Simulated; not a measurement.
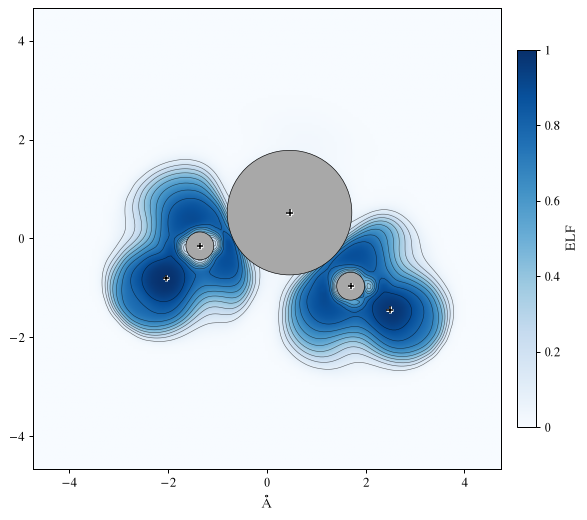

The ELF on a plane through atoms (crosses mark nuclei in the plane; grey discs cover the cores).

All numbers below come from isolated molecule in a Gaussian basis; Hartree-Fock.

Candidates:
A. C$_{3}$H$_{2}$F$_{4}$ (SMILES F/C=C/C(F)(F)F)
B. H$_{4}$HfO$_{4}$ (SMILES O[Hf](O)(O)O)

**Which candidate gave the map?**

Candidate B: H$_{4}$HfO$_{4}$ on the plane of atoms O3, Hf2 and O5, which holds Hf, O and H. Hf–O (1.93 Å): the ELF peaks at about 0.85 in the valence shell of O, 0.6 Å from its nucleus, and drops to about 0.20 between the two atoms. O–H (0.95 Å): the ELF climbs to about 1 towards the hydrogen, as it does in any bond to H (a covalent bond by its length).

Two timed runs behind this (inputs of 9 atoms) took 8.4 s of wall time each, on one thread of Arm Neoverse V1. The hosts were shared with other jobs. The program was a development build.
